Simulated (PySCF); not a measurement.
Geometry relaxation, with input and output: Ge$_{4}$H$_{9}$F (part 1 of 2)

- system: Ge$_{4}$H$_{9}$F, SMILES [F][Ge]([GeH3])([GeH3])[GeH3]
- method: PBE0-D3(BJ)/def2-SVP geometry optimisation, gas phase (PySCF 2.14.0)

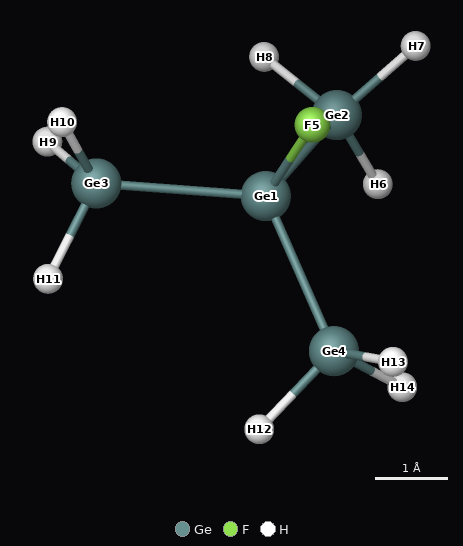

The input geometry (ball-and-stick view, seen at a tilt; atoms are numbered from 1 in the order of the input). Sticks mark near contacts.

### Input file
```
{"job": {"xc": "PBE0", "basis": "def2-SVP", "d3": "d3bj", "grid": 2, "kind": "geom", "shake": 0.01}, "charge": 0, "multiplicity": 1}
Ge     0.185887     0.026378    -0.379754
Ge    -0.067135     2.340961     0.416035
Ge     1.871338    -1.295460     0.688819
Ge    -1.909466    -1.091779    -0.834388
F      0.844165     0.283234    -2.069491
H     -1.383763     2.570532     1.113054
H      0.027955     3.402421    -0.640934
H      0.990111     2.721447     1.441989
H      2.436471    -0.629381     1.957485
H      3.080060    -1.615067    -0.145684
H      1.352841    -2.622737     1.186079
H     -2.044461    -2.401058    -0.082922
H     -2.239435    -1.407896    -2.280200
H     -3.151045    -0.296202    -0.355680
```

The first line tells a small driver script what to run in PySCF; the rest is the geometry in Å.

Launched with:
```bash
OMP_NUM_THREADS=1 python <driver script> task.json out
```

### Log
```
step   0  E = -8411.04009834  max force = 0.034855
step   1  E = -8411.04842799  max force = 0.037447
step   2  E = -8411.05092479  max force = 0.010377
step   3  E = -8411.05123569  max force = 0.001817
step   4  E = -8411.05127367  max force = 0.000815
step   5  E = -8411.05130234  max force = 0.001332
step   6  E = -8411.05137286  max force = 0.001606
step   7  E = -8411.05146841  max force = 0.002067
step   8  E = -8411.05165456  max force = 0.002912
step   9  E = -8411.05185146  max force = 0.002665
step  10  E = -8411.05226533  max force = 0.003159
step  11  E = -8411.05238445  max force = 0.001753
step  12  E = -8411.05244043  max force = 0.000540
step  13  E = -8411.05246218  max force = 0.000727
step  14  E = -8411.05248538  max force = 0.000790
step  15  E = -8411.05253505  max force = 0.001114
step  16  E = -8411.05264979  max force = 0.002113
step  17  E = -8411.05280680  max force = 0.003199
step  18  E = -8411.05303649  max force = 0.002634
step  19  E = -8411.05375602  max force = 0.001632
step  20  E = -8411.05387258  max force = 0.001243
step  21  E = -8411.05409818  max force = 0.001332
step  22  E = -8411.05413468  max force = 0.000588
step  23  E = -8411.05415592  max force = 0.000343
step  24  E = -8411.05418431  max force = 0.000530
step  25  E = -8411.05420201  max force = 0.000554
step  26  E = -8411.05424316  max force = 0.000627
step  27  E = -8411.05427537  max force = 0.000568
step  28  E = -8411.05430098  max force = 0.000304
step  29  E = -8411.05431494  max force = 0.000291
optimisation converged
```

### Trajectory as extended XYZ (Å, eV, eV/Å), 30 frames, from step=0 to step=29
```
14
Properties=species:S:1:pos:R:3:forces:R:3 step=0 energy=-228876.05895
Ge    0.1859    0.0264   -0.3797    0.3470   0.8390  -1.7923
Ge   -0.0671    2.3410    0.4160    0.2361  -0.3455   0.2976
Ge    1.8713   -1.2955    0.6888    0.3392   0.0543   0.8095
Ge   -1.9095   -1.0918   -0.8344   -0.8240   0.1464   0.2878
F     0.8442    0.2832   -2.0695   -0.4323  -0.2053   1.2720
H    -1.3838    2.5705    1.1131   -0.6329  -0.1226   0.2615
H     0.0280    3.4024   -0.6409    0.0556   0.2245  -0.7501
H     0.9901    2.7214    1.4420    0.3653  -0.1233   0.2594
H     2.4365   -0.6294    1.9575   -0.1183   0.2394   0.0118
H     3.0801   -1.6151   -0.1457    0.3625   0.0298  -0.6307
H     1.3528   -2.6227    1.1861   -0.4303  -0.5056   0.0810
H    -2.0445   -2.4011   -0.0829    0.1942  -0.4535   0.3001
H    -2.2394   -1.4079   -2.2802    0.2982   0.0267  -0.4796
H    -3.1511   -0.2962   -0.3557    0.2399   0.1958   0.0721
14
Properties=species:S:1:pos:R:3:forces:R:3 step=1 energy=-228876.28561
Ge    0.1905    0.0582   -0.4572   -0.7398  -0.3264   1.8019
Ge   -0.0543    2.3035    0.4247   -0.0570   0.2700   0.1116
Ge    1.8241   -1.2826    0.7514    0.0887  -0.1783   0.1060
Ge   -1.9328   -1.0705   -0.8296   -0.0871  -0.1497  -0.0598
F     0.9053    0.2556   -1.9837    0.8246   0.2632  -1.9256
H    -1.4340    2.4655    1.1127    0.1435  -0.0138  -0.0718
H     0.0538    3.3072   -0.7489   -0.0269  -0.0932   0.1260
H     1.0485    2.6158    1.4657   -0.0892  -0.0243  -0.1037
H     2.3389   -0.5405    2.0035   -0.0186  -0.0084  -0.0496
H     3.0130   -1.5524   -0.2003   -0.1071   0.0191   0.0840
H     1.2216   -2.6328    1.2133    0.0510   0.1172  -0.0615
H    -1.9854   -2.4039   -0.0456    0.0191   0.0992  -0.0827
H    -2.0965   -1.3486   -2.3412    0.0185   0.0047   0.1269
H    -3.0998   -0.1892   -0.3502   -0.0196   0.0207  -0.0015
14
Properties=species:S:1:pos:R:3:forces:R:3 step=2 energy=-228876.35355
Ge    0.1940    0.0562   -0.4591    0.2532   0.0562  -0.4088
Ge   -0.0558    2.3135    0.4338    0.0183   0.0344  -0.0492
Ge    1.8240   -1.2905    0.7613    0.0370  -0.0242  -0.0099
Ge   -1.9367   -1.0753   -0.8264   -0.0233   0.0159  -0.0535
F     0.9322    0.2669   -2.0744   -0.2784  -0.0610   0.5336
H    -1.4220    2.4676    1.1280   -0.0083  -0.0294   0.0012
H     0.0356    3.3162   -0.7293   -0.0143  -0.0043   0.0028
H     1.0483    2.6274    1.4597    0.0183  -0.0169  -0.0035
H     2.3339   -0.5457    2.0095   -0.0190   0.0261  -0.0073
H     3.0089   -1.5648   -0.1804   -0.0024  -0.0008   0.0044
H     1.2179   -2.6313    1.2169   -0.0258   0.0065  -0.0172
H    -1.9816   -2.4033   -0.0488    0.0209  -0.0059   0.0079
H    -2.0996   -1.3577   -2.3289    0.0039  -0.0056   0.0001
H    -3.1062   -0.1941   -0.3470    0.0198   0.0091  -0.0006
14
Properties=species:S:1:pos:R:3:forces:R:3 step=3 energy=-228876.36201
Ge    0.1941    0.0565   -0.4552    0.0715   0.0033  -0.0542
Ge   -0.0535    2.3135    0.4317    0.0064   0.0205  -0.0164
Ge    1.8244   -1.2908    0.7608    0.0138  -0.0163   0.0066
Ge   -1.9345   -1.0740   -0.8290   -0.0126   0.0073  -0.0244
F     0.9183    0.2665   -2.0553   -0.0675  -0.0052   0.0934
H    -1.4174    2.4585    1.1326   -0.0022  -0.0119   0.0069
H     0.0272    3.3153   -0.7324   -0.0120  -0.0003   0.0002
H     1.0570    2.6264    1.4513    0.0092  -0.0035  -0.0053
H     2.3286   -0.5413    2.0085   -0.0086   0.0107  -0.0029
H     3.0101   -1.5661   -0.1790    0.0014  -0.0016   0.0036
H     1.2109   -2.6292    1.2130   -0.0111   0.0015  -0.0078
H    -1.9756   -2.4020   -0.0506    0.0052  -0.0036   0.0025
H    -2.0945   -1.3570   -2.3317    0.0028  -0.0040  -0.0007
H    -3.1022   -0.1910   -0.3499    0.0036   0.0031  -0.0016
14
Properties=species:S:1:pos:R:3:forces:R:3 step=4 energy=-228876.36304
Ge    0.1956    0.0568   -0.4531    0.0066  -0.0079   0.0419
Ge   -0.0518    2.3149    0.4313    0.0008   0.0035  -0.0042
Ge    1.8248   -1.2925    0.7621   -0.0013  -0.0074   0.0058
Ge   -1.9330   -1.0733   -0.8315   -0.0017   0.0050  -0.0086
F     0.9103    0.2683   -2.0513    0.0039   0.0096  -0.0350
H    -1.4107    2.4510    1.1442    0.0029  -0.0043   0.0087
H     0.0126    3.3163   -0.7339   -0.0106  -0.0003  -0.0005
H     1.0673    2.6310    1.4406    0.0050   0.0031  -0.0064
H     2.3235   -0.5404    2.0105   -0.0034   0.0022  -0.0002
H     3.0130   -1.5697   -0.1738    0.0018  -0.0011   0.0036
H     1.2048   -2.6290    1.2111   -0.0033   0.0005  -0.0028
H    -1.9733   -2.4014   -0.0528   -0.0020  -0.0005   0.0006
H    -2.0894   -1.3573   -2.3344    0.0027  -0.0018  -0.0003
H    -3.1008   -0.1896   -0.3543   -0.0015  -0.0005  -0.0024
14
Properties=species:S:1:pos:R:3:forces:R:3 step=5 energy=-228876.36382
Ge    0.1980    0.0574   -0.4514   -0.0220  -0.0086   0.0561
Ge   -0.0503    2.3160    0.4315   -0.0021  -0.0088   0.0044
Ge    1.8246   -1.2948    0.7645   -0.0118   0.0005   0.0023
Ge   -1.9307   -1.0720   -0.8347    0.0061   0.0028   0.0021
F     0.9043    0.2717   -2.0513    0.0338   0.0117  -0.0685
H    -1.4003    2.4412    1.1633    0.0058   0.0002   0.0098
H    -0.0104    3.3165   -0.7354   -0.0097  -0.0003  -0.0015
H     1.0812    2.6395    1.4247    0.0028   0.0075  -0.0071
H     2.3165   -0.5413    2.0147    0.0004  -0.0037   0.0021
H     3.0167   -1.5741   -0.1655    0.0020  -0.0002   0.0027
H     1.1975   -2.6294    1.2090    0.0021  -0.0008   0.0009
H    -1.9726   -2.4000   -0.0553   -0.0058   0.0018   0.0001
H    -2.0817   -1.3577   -2.3378    0.0023  -0.0002  -0.0008
H    -3.0997   -0.1878   -0.3617   -0.0040  -0.0019  -0.0029
14
Properties=species:S:1:pos:R:3:forces:R:3 step=6 energy=-228876.36574
Ge    0.2056    0.0592   -0.4478   -0.0673  -0.0013   0.0361
Ge   -0.0469    2.3178    0.4331   -0.0056  -0.0313   0.0220
Ge    1.8222   -1.3014    0.7724   -0.0302   0.0158  -0.0054
Ge   -1.9232   -1.0675   -0.8451    0.0172  -0.0020   0.0215
F     0.8935    0.2820   -2.0540    0.0770   0.0077  -0.0826
H    -1.3629    2.4104    1.2294    0.0107   0.0074   0.0111
H    -0.0899    3.3134   -0.7376   -0.0083  -0.0005  -0.0033
H     1.1238    2.6704    1.3693   -0.0001   0.0143  -0.0091
H     2.2939   -0.5479    2.0302    0.0078  -0.0141   0.0071
H     3.0275   -1.5853   -0.1383    0.0019   0.0029  -0.0008
H     1.1771   -2.6321    1.2023    0.0122  -0.0042   0.0084
H    -1.9748   -2.3934   -0.0619   -0.0103   0.0060   0.0001
H    -2.0560   -1.3596   -2.3486    0.0010   0.0023  -0.0014
H    -3.0969   -0.1808   -0.3887   -0.0060  -0.0029  -0.0040
14
Properties=species:S:1:pos:R:3:forces:R:3 step=7 energy=-228876.36834
Ge    0.2168    0.0621   -0.4451   -0.1035   0.0115  -0.0113
Ge   -0.0434    2.3184    0.4367   -0.0049  -0.0466   0.0388
Ge    1.8161   -1.3107    0.7846   -0.0420   0.0268  -0.0103
Ge   -1.9118   -1.0598   -0.8620    0.0214  -0.0082   0.0355
F     0.8884    0.2966   -2.0574    0.1063  -0.0021  -0.0593
H    -1.2951    2.3643    1.3348    0.0135   0.0118   0.0105
H    -0.2199    3.3014   -0.7317   -0.0078   0.0000  -0.0044
H     1.1832    2.7221    1.2755   -0.0017   0.0169  -0.0122
H     2.2580   -0.5623    2.0561    0.0133  -0.0219   0.0105
H     3.0417   -1.5972   -0.0970    0.0011   0.0072  -0.0061
H     1.1502   -2.6384    1.1909    0.0209  -0.0074   0.0140
H    -1.9834   -2.3797   -0.0697   -0.0102   0.0099   0.0009
H    -2.0158   -1.3648   -2.3653   -0.0014   0.0029  -0.0016
H    -3.0922   -0.1669   -0.4358   -0.0049  -0.0009  -0.0049
14
Properties=species:S:1:pos:R:3:forces:R:3 step=8 energy=-228876.37341
Ge    0.2404    0.0684   -0.4428   -0.1498   0.0382  -0.1013
Ge   -0.0382    2.3161    0.4464    0.0013  -0.0585   0.0635
Ge    1.7982   -1.3292    0.8115   -0.0488   0.0367  -0.0149
Ge   -1.8869   -1.0414   -0.9021    0.0189  -0.0200   0.0494
F     0.8940    0.3270   -2.0617    0.1364  -0.0243   0.0083
H    -1.0963    2.2691    1.5668    0.0120   0.0172   0.0044
H    -0.5258    3.2497   -0.6731   -0.0058   0.0025  -0.0044
H     1.2818    2.8482    1.0337   -0.0045   0.0126  -0.0173
H     2.1731   -0.5995    2.1151    0.0188  -0.0294   0.0134
H     3.0680   -1.6131   -0.0049   -0.0008   0.0155  -0.0169
H     1.0988   -2.6557    1.1613    0.0315  -0.0123   0.0202
H    -2.0104   -2.3408   -0.0822   -0.0045   0.0142   0.0025
H    -1.9256   -1.3838   -2.4006   -0.0067   0.0012  -0.0010
H    -3.0782   -0.1297   -0.5527    0.0019   0.0064  -0.0060
14
Properties=species:S:1:pos:R:3:forces:R:3 step=9 energy=-228876.37876
Ge    0.2506    0.0717   -0.4453   -0.1330   0.0412  -0.1371
Ge   -0.0385    2.3116    0.4538    0.0037  -0.0402   0.0594
Ge    1.7848   -1.3369    0.8253   -0.0335   0.0298  -0.0124
Ge   -1.8752   -1.0308   -0.9254    0.0081  -0.0194   0.0360
F     0.9168    0.3391   -2.0600    0.1111  -0.0366   0.0696
H    -0.9594    2.2248    1.6874    0.0072   0.0132  -0.0016
H    -0.6988    3.2049   -0.6090   -0.0040   0.0048  -0.0016
H     1.3086    2.9202    0.8830   -0.0021   0.0047  -0.0163
H     2.1245   -0.6250    2.1485    0.0151  -0.0241   0.0101
H     3.0774   -1.6073    0.0407   -0.0018   0.0176  -0.0206
H     1.0824   -2.6702    1.1419    0.0284  -0.0111   0.0157
H    -2.0334   -2.3111   -0.0821    0.0033   0.0129   0.0041
H    -1.8792   -1.4033   -2.4174   -0.0093  -0.0034   0.0003
H    -3.0676   -0.1025   -0.6267    0.0067   0.0104  -0.0057
14
Properties=species:S:1:pos:R:3:forces:R:3 step=10 energy=-228876.39003
Ge    0.2571    0.0748   -0.4559   -0.0144   0.0119  -0.1257
Ge   -0.0453    2.2980    0.4703   -0.0040   0.0363   0.0084
Ge    1.7577   -1.3426    0.8426    0.0310  -0.0049   0.0041
Ge   -1.8655   -1.0144   -0.9633   -0.0224   0.0038  -0.0348
F     0.9996    0.3407   -2.0412   -0.0204  -0.0455   0.1624
H    -0.7237    2.1759    1.8490   -0.0039  -0.0112  -0.0071
H    -0.9522    3.1172   -0.4651    0.0006   0.0069   0.0092
H     1.3003    3.0233    0.6415    0.0132  -0.0116  -0.0066
H     2.0522   -0.6751    2.1997   -0.0036   0.0037  -0.0020
H     3.0801   -1.5582    0.0895   -0.0047   0.0135  -0.0164
H     1.0908   -2.7054    1.1071    0.0043  -0.0013  -0.0080
H    -2.0875   -2.2448   -0.0641    0.0222   0.0024   0.0120
H    -1.8238   -1.4575   -2.4357   -0.0103  -0.0160   0.0070
H    -3.0468   -0.0467   -0.7598    0.0125   0.0120  -0.0026
14
Properties=species:S:1:pos:R:3:forces:R:3 step=11 energy=-228876.39327
Ge    0.2467    0.0712   -0.4578    0.0125   0.0033  -0.0355
Ge   -0.0477    2.2968    0.4718    0.0013   0.0324  -0.0251
Ge    1.7564   -1.3372    0.8397    0.0380  -0.0121   0.0102
Ge   -1.8756   -1.0168   -0.9643   -0.0208   0.0131  -0.0445
F     1.0246    0.3226   -2.0257   -0.0386  -0.0201   0.0901
H    -0.7595    2.1831    1.8336   -0.0040  -0.0189  -0.0003
H    -0.9184    3.1363   -0.4802   -0.0005   0.0038   0.0105
H     1.3062    2.9985    0.6742    0.0115  -0.0122  -0.0020
H     2.0625   -0.6748    2.1968   -0.0084   0.0095  -0.0038
H     3.0713   -1.5300    0.0664   -0.0048   0.0087  -0.0071
H     1.1151   -2.7116    1.1076   -0.0043   0.0010  -0.0123
H    -2.0946   -2.2362   -0.0502    0.0156  -0.0008   0.0134
H    -1.8431   -1.4757   -2.4319   -0.0053  -0.0138   0.0085
H    -3.0510   -0.0410   -0.7653    0.0077   0.0059  -0.0021
14
Properties=species:S:1:pos:R:3:forces:R:3 step=12 energy=-228876.39479
Ge    0.2399    0.0689   -0.4571    0.0016  -0.0088   0.0278
Ge   -0.0468    2.2953    0.4730    0.0037   0.0180  -0.0187
Ge    1.7543   -1.3341    0.8415    0.0213  -0.0067   0.0082
Ge   -1.8824   -1.0153   -0.9728   -0.0053   0.0088  -0.0223
F     1.0383    0.3119   -2.0122   -0.0146   0.0008  -0.0072
H    -0.7308    2.1727    1.8482   -0.0029  -0.0082   0.0039
H    -0.9386    3.1373   -0.4567    0.0008   0.0033   0.0062
H     1.3118    2.9957    0.6490    0.0034  -0.0090   0.0019
H     2.0529   -0.6764    2.2025   -0.0076   0.0047  -0.0027
H     3.0694   -1.5032    0.0631   -0.0018   0.0049  -0.0006
H     1.1295   -2.7181    1.0983   -0.0026   0.0002  -0.0082
H    -2.1062   -2.2163   -0.0355    0.0014   0.0004   0.0096
H    -1.8456   -1.5038   -2.4304    0.0000  -0.0095   0.0052
H    -3.0526   -0.0293   -0.7964    0.0027   0.0011  -0.0031
14
Properties=species:S:1:pos:R:3:forces:R:3 step=13 energy=-228876.39538
Ge    0.2355    0.0673   -0.4566   -0.0056  -0.0065   0.0310
Ge   -0.0444    2.2951    0.4733    0.0024  -0.0019  -0.0031
Ge    1.7538   -1.3317    0.8424    0.0035   0.0004   0.0005
Ge   -1.8867   -1.0153   -0.9776    0.0057   0.0007   0.0011
F     1.0384    0.3063   -2.0090   -0.0027   0.0076  -0.0374
H    -0.7070    2.1648    1.8587   -0.0003   0.0013   0.0012
H    -0.9513    3.1405   -0.4380    0.0019   0.0020   0.0010
H     1.3181    2.9920    0.6309    0.0012  -0.0025   0.0034
H     2.0424   -0.6753    2.2060   -0.0045  -0.0008   0.0007
H     3.0709   -1.4855    0.0644    0.0018   0.0026   0.0028
H     1.1376   -2.7212    1.0896    0.0016  -0.0007  -0.0036
H    -2.1158   -2.2018   -0.0225   -0.0071   0.0038   0.0045
H    -1.8446   -1.5272   -2.4267    0.0035  -0.0059   0.0028
H    -3.0539   -0.0229   -0.8202   -0.0013   0.0000  -0.0049
14
Properties=species:S:1:pos:R:3:forces:R:3 step=14 energy=-228876.39601
Ge    0.2299    0.0656   -0.4571   -0.0057  -0.0018   0.0119
Ge   -0.0403    2.2944    0.4740    0.0042  -0.0185   0.0147
Ge    1.7538   -1.3280    0.8419   -0.0124   0.0073  -0.0096
Ge   -1.8918   -1.0164   -0.9808    0.0111  -0.0062   0.0240
F     1.0317    0.3012   -2.0108    0.0009   0.0101  -0.0406
H    -0.6772    2.1566    1.8711    0.0009   0.0091  -0.0016
H    -0.9631    3.1453   -0.4153    0.0027   0.0004  -0.0055
H     1.3270    2.9863    0.6105   -0.0017   0.0039   0.0035
H     2.0268   -0.6745    2.2099   -0.0011  -0.0059   0.0038
H     3.0753   -1.4621    0.0680    0.0050   0.0007   0.0060
H     1.1489   -2.7246    1.0757    0.0056  -0.0023   0.0005
H    -2.1318   -2.1820   -0.0023   -0.0125   0.0064   0.0004
H    -1.8403   -1.5602   -2.4177    0.0068  -0.0029   0.0002
H    -3.0558   -0.0163   -0.8523   -0.0037  -0.0004  -0.0076
14
Properties=species:S:1:pos:R:3:forces:R:3 step=15 energy=-228876.39737
Ge    0.2177    0.0626   -0.4599   -0.0008   0.0052  -0.0254
Ge   -0.0305    2.2921    0.4763    0.0091  -0.0388   0.0412
Ge    1.7544   -1.3195    0.8375   -0.0340   0.0147  -0.0263
Ge   -1.9031   -1.0204   -0.9828    0.0117  -0.0132   0.0573
F     1.0107    0.2927   -2.0197    0.0011   0.0124  -0.0286
H    -0.6174    2.1436    1.8947    0.0012   0.0186  -0.0067
H    -0.9806    3.1551   -0.3708    0.0032  -0.0031  -0.0164
H     1.3458    2.9733    0.5720   -0.0056   0.0138   0.0024
H     1.9912   -0.6771    2.2172    0.0035  -0.0123   0.0081
H     3.0872   -1.4085    0.0772    0.0099  -0.0016   0.0102
H     1.1779   -2.7326    1.0403    0.0109  -0.0049   0.0053
H    -2.1730   -2.1348    0.0471   -0.0169   0.0097  -0.0051
H    -1.8281   -1.6364   -2.3890    0.0115   0.0004  -0.0032
H    -3.0592   -0.0050   -0.9253   -0.0046  -0.0008  -0.0127
```

Cost: the PBE0-D3(BJ)/def2-SVP geometry optimisation behind this (14 atoms in its input) needed 17 min of wall time on one thread of Arm Neoverse V1, with a peak memory of 1.2 GiB. The host was shared with other jobs.
